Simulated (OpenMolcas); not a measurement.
**N2H3 (hydrazinyl radical) at UBHLYP/cc-pVTZ**

Aim: the vertical ionisation energy of N2H3 (hydrazinyl radical) at UBHLYP/cc-pVTZ, from 2 runs. 

The results are computed with OpenMolcas 26.06.

## Step 1: The structure to begin with

N2H3: 5 atoms, total charge 0, spin state doublet. As SMILES, `[NH]N`. The coordinates come from a PBE0-D4/def2-TZVP relaxation. This is one conformer, not always the lowest.

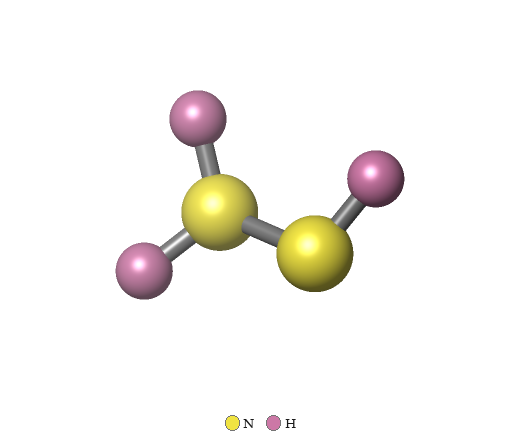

Viewed from a chosen angle; nitrogen yellow, hydrogen pink.

## Step 2: The energy at UBHLYP/cc-pVTZ

File job.input:

```
* H3N2 Kohn-Sham DFT
>>> EXPORT MOLCAS_PRINT=2

&GATEWAY
 BasLib = $CurrDir
 Coord
 5
 angstrom
 N       -0.187600      -0.818050       0.454040
 N       -0.128660       0.235610      -0.368450
 H        0.759840      -0.951450       0.811270
 H       -1.030950       0.592300      -0.640030
 H        0.587360       0.941580      -0.256830
 Basis = cc-pVTZ
 Group = NoSym

&SEWARD

&SCF
 UHF
 Spin = 2
 KSDFT = HYB_GGA_XC_BHANDHLYP
 PrOrbitals = 1 1
```

The basis set cc-pVTZ is read from a file made from the Basis Set Exchange's data (not shown).

Launch:

```console
export MOLCAS_MEM=1860
pymolcas job.input > job.log
```

The program printed:

```text
--- Start Module: gateway ---
[...]
--- Stop Module: gateway /rc=_RC_ALL_IS_WELL_ ---
--- Start Module: seward ---
[...]
      Basis functions          102
--- Stop Module: seward /rc=_RC_ALL_IS_WELL_ ---
[...]
--- Start Module: scf ---
[...]
       Convergence after  14 Iterations
[...]
::    Total KS-DFT energy                            -111.2072312766
[...]
      Total spin, S                                     0.5035193203
[...]
      Total electronic charge=   17.000000
      Total            charge=   -0.000000
[...]
      Dipole Moment (debye):
      Origin of the operator (angstrom)=   -0.1325   -0.2439    0.0358
                   X=  1.1531E+00               Y=  2.2227E+00               Z= -3.1051E-01           Total=  2.5232E+00
      Quadrupole Moment (debye*angstrom):
[...]
--- Stop Module: scf /rc=_RC_ALL_IS_WELL_ ---
[...]
```

Run time: 18 s. Hardware: 1 thread of Arm Neoverse V2, shared host; peak memory 0.57 GiB.

## Step 3: The singlet cation, same level

File job.inp:

```
>>> EXPORT MOLCAS_PRINT=2
&gateway
baslib=$CurrDir
coord
5
angstrom
N       -0.187600      -0.818050       0.454040
N       -0.128660       0.235610      -0.368450
H        0.759840      -0.951450       0.811270
H       -1.030950       0.592300      -0.640030
H        0.587360       0.941580      -0.256830
basis=cc-pVTZ
group=NoSym
&seward
&scf
charge=1
ksdft=HYB_GGA_XC_BHANDHLYP
prorbitals=1 1
```

The basis set cc-pVTZ is read from a file made from the Basis Set Exchange's data (not shown).

Launch:

```console
export MOLCAS_MEM=1860
pymolcas job.inp > job.log
```

The program printed:

```text
--- Start Module: gateway ---
[...]
--- Stop Module: gateway /rc=_RC_ALL_IS_WELL_ ---
--- Start Module: seward ---
[...]
      Basis functions          102
--- Stop Module: seward /rc=_RC_ALL_IS_WELL_ ---
[...]
--- Start Module: scf ---
[...]
       Convergence after  15 Iterations
[...]
::    Total KS-DFT energy                            -110.8962006817
[...]
      Total spin, S                                     0.0000000000
[...]
      Total electronic charge=   16.000000
      Total            charge=    1.000000
[...]
      Dipole Moment (debye):
      Origin of the operator (angstrom)=   -0.1325   -0.2439    0.0358
                   X=  1.4266E+00               Y=  2.2086E+00               Z= -2.0624E-01           Total=  2.6374E+00
      Center of Charge (angstrom)
[...]
--- Stop Module: scf /rc=_RC_ALL_IS_WELL_ ---
[...]
```

It took 14 s on 1 thread of Arm Neoverse V2, shared host; peak memory 0.57 GiB.

## Step 4: Summary of results

At UBHLYP/cc-pVTZ:

```
                                          quantity          value
                        doublet N2H3: total energy  -111.20723 Eh
                       doublet N2H3: dipole moment         2.52 D
  doublet N2H3: HOMO energy (highest over α and β)       -6.93 eV
   doublet N2H3: LUMO energy (lowest over α and β)        0.95 eV
                                doublet N2H3: ⟨S²⟩          0.757
                      singlet cation: total energy  -110.89620 Eh
                       singlet cation: HOMO energy      -19.37 eV
                       singlet cation: LUMO energy       -9.95 eV
                     singlet cation: HOMO–LUMO gap        9.41 eV
vertical ionisation energy (to the singlet cation)       8.464 eV
```

In words: The vertical ionisation energy comes to 8.46 eV (817 kJ/mol). Only the singlet of the ionised species was computed; a triplet could lie lower.
